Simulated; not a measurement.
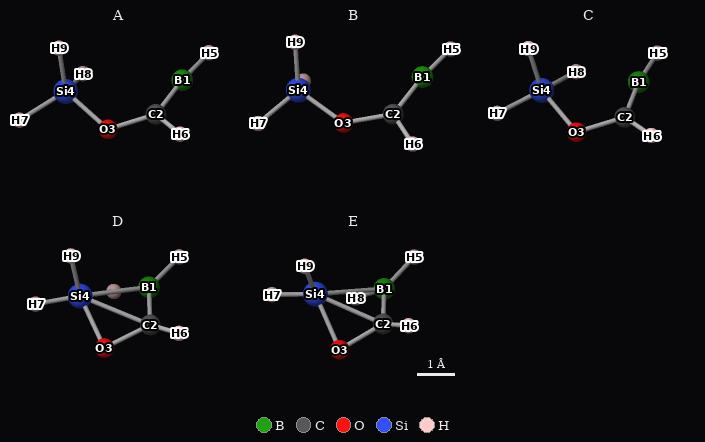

5 geometries from one relaxation of CH5BOSi, in shuffled order. A ball-and-stick model, seen at a tilt.

Level of theory: RKS PBE0-D4/def2-TZVP. Set-up: force threshold 0.005 eV/Å; at most 200 steps.

### Order the frames from highest to lowest energy.

B, A, C, D, E. They are steps 0, 11, 18, 24, 36, at +108.7 kJ/mol, +95.6 kJ/mol, +83.6 kJ/mol, +14.1 kJ/mol relative to the last. The largest move after the best rigid fit is that of H8, 1.44 Å. Largest moves by element: H 1.44 Å, B 1.22 Å, Si 0.63 Å, O 0.61 Å, C 0.29 Å. Among the contacts that change: B1–H8 3.551 → 1.215 Å, B1–Si4 3.388 → 2.134 Å, Si4–H8 1.467 → 2.200 Å, C2–Si4 2.714 → 2.011 Å. New bonds form, among them: B1–H8 (3.55 → 1.22 Å), B1–Si4 (3.39 → 2.13 Å). Bonds break, among them: Si4–H8 (1.47 → 2.20 Å). Among the angles between lasting bonds that change: C2–O3–Si4 130.5° → 81.2°, C2–B1–H5 173.1° → 124.0°, O3–Si4–H7 98.4° → 115.3°. Groups turn about C2–O3 by about 45°, O3–Si4 by about 40°. Over 35 accepted moves (36 points after the start) the energy falls by 108.7 kJ/mol. Largest force component: 1.1 eV/Å at the start, 0.0032 eV/Å at the end. The line search rejected the trial step at point 8 of the run.

The PBE0-D4/def2-TZVP relaxation behind this (9 atoms in its input) took 2.1 min of wall time on 2 threads of AMD EPYC 7R43. Launch command: `dft run in.yaml --threads 2 --pin off --events-out ev --progress --plain --max-ram 4352MiB`. The host was shared, so the time is rough. The program was a development build.
